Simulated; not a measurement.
**Single-point calculation of HfO3**

HfO3 (Pm-3m, 4 atoms in the cell), computed with DFT PBE, scalar-relativistic, plane waves, PAW, no spin polarisation.

The structure was made by swapping elements on the sites of another compound; it need not be a known phase. It belongs to a series of runs on one base structure; here: Cu3Au (L1_2) type (Pm-3m, No. 221). Figures and captions count atoms from 1; the log counts them from 0 in places.

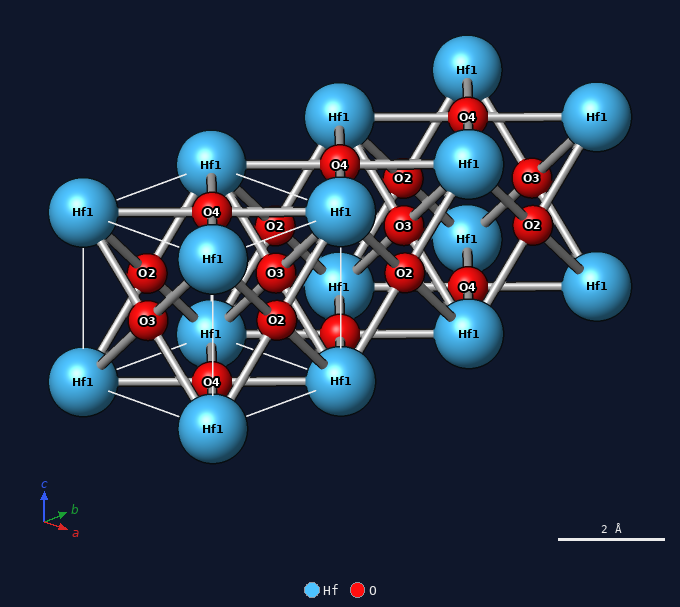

The structure (ball-and-stick view of the cell of the calculation, repeated 1 × 3 × 1, seen at an oblique angle; atoms are numbered from 1 in the order of the input).

The input:
```yaml
crystal:
  lattice:
    - [3.455158887, 0.0, 0.0]
    - [0.0, 3.455158887, 0.0]
    - [0.0, 0.0, 3.455158887]
  atoms:
    - { symbol: Hf, position: [0.0, 0.0, 0.0] }
    - { symbol: O, position: [0.0, 0.5, 0.5] }
    - { symbol: O, position: [0.5, 0.0, 0.5] }
    - { symbol: O, position: [0.5, 0.5, 0.0] }
basis:
  ecutwfc: 420
kpoints:
  mp_grid: { grid: [6, 6, 6] }
hamiltonian:
  xc: pbe
scf:
  occupations: { method: gaussian, width: 0.1 }
  lower_state_search: "off"
output:
  forces: true
  stress: true
  eigenvalues: true
```

Machine: 1 thread of Arm Neoverse V1, 24 GiB of memory available, shared host.

Launch command:
```bash
dft run input.yaml --threads 1 --pin off --max-ram 2560MiB --backend cpu --events-out ev --progress --plain --runs-dir out
```

Log:
```
Engine: dft, aarch64-unknown-linux-gnu
Pseudopotentials: kind: paw
Pseudopotential: Hf, paw, valence charge 26, recommended cutoff 420 eV (normal), Hf.paw
Pseudopotential: O, paw, valence charge 6, recommended cutoff 420 eV (normal), O.paw
Functional definition: PBE
  parameter kappa = 0.804
  parameter beta = 0.06672455060314922
  exchange = pbe_x(kappa = kappa, mu = beta*pi^2/3)
  correlation = pbe_c(beta = beta)
Crystal: 4 atoms, lattice volume = 41.248 Å³
Basis set: ecut = 420 eV, 799 PW (Γ), exchange–correlation on 48×48×48 points (8 copies of the dense FFT grid, shifted against one another)
Bands: 27, of which v1, the nominal top of the filled ones, is band 22 counted from 1 (21 counted from 0)
Symmetry: 48 space group operations
Space group: Pm-3m (ITA 221), of the structure as read, at distance tolerance 3.5e-5 Å
k-points: 20 of 216
Non-local potential: Hf, projectors of the file, l = 0: 3, l = 1: 2, l = 2: 2, l = 3: 3
Non-local potential: O, projectors of the file, l = 0: 2, l = 1: 2, l = 2: 1
PAW form: soft (Blöchl's): semilocal exchange-correlation on the pseudo side does not see the compensation charge
PAW one-centre angular grid: Hf, 590 points (default); XC on 64 Gauss nodes
PAW one-centre angular grid: O, 110 points (default); XC on 64 Gauss nodes
Initial density: superposition of atomic densities (neutral atoms: chi_scale 0, normalization atom), corrected by the library's trained network
Initial wavefunctions: pseudopotential atomic-orbital guess
Functional: x = pbe(κ = 0.804, μ = 0.2195149727645171), c = pbe(β = 0.06672455060314922)
SCF iter   1: F=—  HF=-17421.769915 eV  |F-HF|=—  |Δ(HF+E_count)|=         —  Δρ=1.31e-2  dr2=1.98e-2  ethr=1.77e-3  ⟨swp⟩=4.3  Hψ=1863  notcnv=0
preconditioner: auto → Kerker (q_TF=auto, 2.758 Å⁻¹)  [metal: Δε(μ)=0.079 eV  Ē_g=16.013 eV  σ=0.100 eV  W_gap=0.40  n_scr=18 (ndim 8)  ℏωp=37.5 eV  f_vac=0.001  D(μ)=3.65/eV (n_scr^D=32)]
SCF iter   2: F=—  HF=-17421.766273 eV  |F-HF|=—  |Δ(HF+E_count)|=   3.64e-3  Δρ=6.77e-3  dr2=7.79e-3  ethr=4.51e-5  ⟨swp⟩=1.4  Hψ=707  notcnv=0
SCF iter   3: F=—  HF=-17421.763117 eV  |F-HF|=—  |Δ(HF+E_count)|=   3.16e-3  Δρ=8.86e-4  dr2=6.65e-4  ethr=1.77e-5  ⟨swp⟩=2.0  Hψ=747  notcnv=0
SCF iter   4: F=—  HF=-17421.762992 eV  |F-HF|=—  |Δ(HF+E_count)|=   1.26e-4  Δρ=4.27e-4  dr2=1.35e-4  ethr=1.51e-6  ⟨swp⟩=2.6  Hψ=895  notcnv=0
SCF iter   5: F=—  HF=-17421.762960 eV  |F-HF|=—  |Δ(HF+E_count)|=   3.14e-5  Δρ=2.07e-4  dr2=2.05e-5  ethr=3.07e-7  ⟨swp⟩=2.0  Hψ=910  notcnv=0
SCF iter   6: F=—  HF=-17421.762771 eV  |F-HF|=—  |Δ(HF+E_count)|=   1.89e-4  Δρ=8.12e-5  dr2=1.17e-6  ethr=4.66e-8  ⟨swp⟩=2.5  Hψ=986  notcnv=0
SCF iter   7: F=-17421.762774 eV  HF=-17421.762774 eV  |F-HF|=1.71e-8  |Δ(HF+E_count)|=   3.01e-6  Δρ=1.55e-5  dr2=9.25e-8  ethr=2.27e-10  ⟨swp⟩=3.6  Hψ=2412  notcnv=0
SCF 1 converged in 7 iterations: F = -17421.762774 eV  dr2 = 9.25e-8
  greatest PAW one-centre occupation: 0.999 electrons in one spin orbital (limit 2), on the Hf atom at site 0 (counted from 0), in its partial waves of l = 3
```

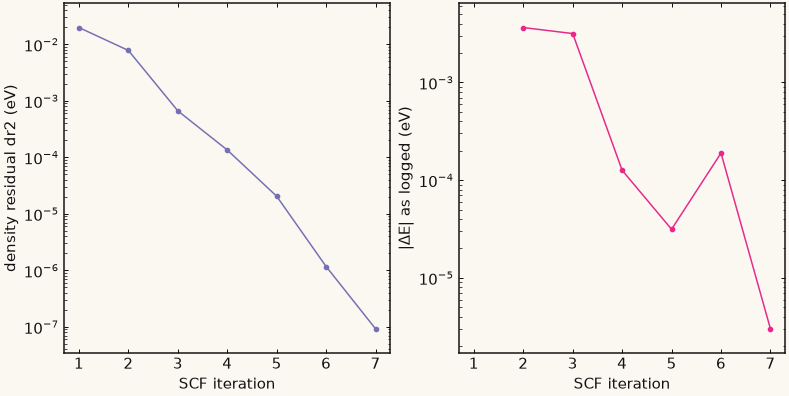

Convergence of the self-consistent field: density residual dr2 and size of the energy change against the SCF iteration. The residual falls at every step.

```
SCF converged after 7 iterations
Free energy (F): -17421.762774 eV
Harris-Foulkes:  -17421.762774 eV  (|F-HF|=1.71e-8)
Internal energy: -17421.744043 eV  (E = F + TS)
E sigma→0 (E₀):  -17421.753409 eV
Entropy (-TS):   -0.018731 eV (-4.683 meV/atom)
Fermi energy:    14.176597 eV
--- Per-component energies (eV) ---
  E_band       = -20.534509
  E_kinetic    = 925.331844
  E_local      = -5972.520651  (includes V_loc(G=0)·N_el)
  E_nonlocal   = -1100.239063
  E_hartree    = 2668.612947
  E_xc         = -515.020769
  E_vxc        = -540.396471  (∫ρ·V_xc dr)
  E_paw        = -7394.291011  (= ΣΔE_a)
  E_vpaw       = 1330.043399  (= ΣTr[D̂ρ^β])
  E_aug_tail   = 0.006822  (compensation charges beyond the density's cutoff)
  E_ewald      = -6033.624162
  E_smearing   = -0.018731  (= −TS)
  E_closure    = 0.000000  (closes the sum)
  Σ components = -17421.762774   (vs F -17421.762774, Δ=0.00e0)
--- Forces (eV/Å), atoms counted from 1 ---
  atom   1  Hf    -0.00000000     0.00000000     0.00000000
  atom   2  O      0.00000000     0.00000000    -0.00000000
  atom   3  O      0.00000000    -0.00000000    -0.00000000
  atom   4  O      0.00000000    -0.00000000     0.00000000
  max |Σ_I F_I| component: 1.18e-29 eV/Å
--- Stress (GPa, compression-positive) ---
      -21.966670       0.000000       0.000000
        0.000000     -21.966670       0.000000
        0.000000       0.000000     -21.966670
  P = ⅓ Tr σ = -21.9667 GPa (-219.667 kbar)
--- Band table (eV; the first three rows and the last of 20) ---
  k-point 0: bands = ["-48.6389", "-17.0613", "-17.0613", "-17.0613", "-5.3077", "-2.0334", "-2.0334", "1.3941", "1.3941", "1.3941", "1.4088", "1.4088", "1.4088", "1.4307", "9.7111", "9.7111", "9.7111", "12.4036", "12.4036", "12.4036", "14.4624", "14.4624", "14.4624", "15.4847", "15.4847", "17.6297", "17.6297"]
  k-point 1: bands = ["-48.6374", "-17.1203", "-17.0559", "-17.0559", "-5.0760", "-2.2255", "-1.9997", "1.3972", "1.3972", "1.4061", "1.4117", "1.4117", "1.4148", "1.4300", "9.6720", "9.6720", "9.7207", "11.5025", "12.0746", "12.0746", "13.8796", "14.3049", "14.3049", "15.9969", "16.6039", "17.6840", "18.4443"]
  k-point 2: bands = ["-48.6343", "-17.2358", "-17.0450", "-17.0450", "-4.4653", "-2.7693", "-1.9313", "1.4011", "1.4011", "1.4018", "1.4200", "1.4200", "1.4286", "1.4600", "9.5158", "9.5158", "9.8447", "10.3702", "11.7339", "11.7339", "12.9121", "13.9627", "13.9627", "17.1839", "17.7960", "18.2139", "19.9637"]
  k-point 19: bands = ["-48.6210", "-17.2020", "-17.2020", "-17.2020", "-3.0777", "-3.0777", "-3.0777", "1.4072", "1.4072", "1.4072", "1.4101", "1.4145", "1.4145", "1.4145", "8.4336", "9.1881", "9.1881", "9.1881", "14.0591", "14.0591", "14.0591", "14.7027", "14.7027", "18.0981", "18.0981", "18.0981", "19.1023"]
```

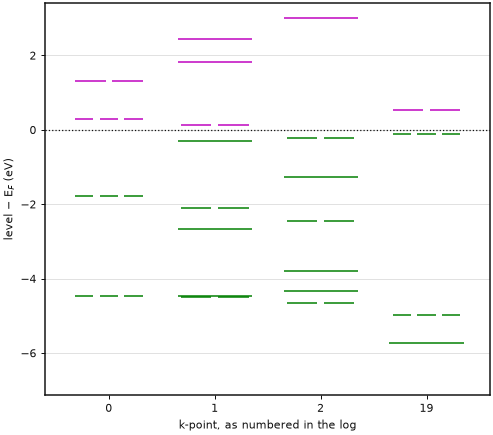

Kohn–Sham levels near the Fermi level (dotted) at the few k-points that the log prints; levels within 0.02 eV of each other stand side by side. The system is metallic on the full mesh.

Results in brief:

- outcome: converged
- space group (tolerance 0.01 Å): Pm-3m (221)
- electrons treated: 44
- free energy: −17421.7628 eV
- Fermi energy: 14.177 eV
- gap on the k-point mesh: none (metallic)
- pressure: −21.97 GPa
- largest force (length of the vector): under 0.001 eV/Å
- wall time: 1.4 s
- peak memory: 0.29 GiB

Notes:

Spin–orbit coupling is left out, which matters for Hf. The cell is under a tension of 22 GPa at this level, so it is not at its equilibrium volume.
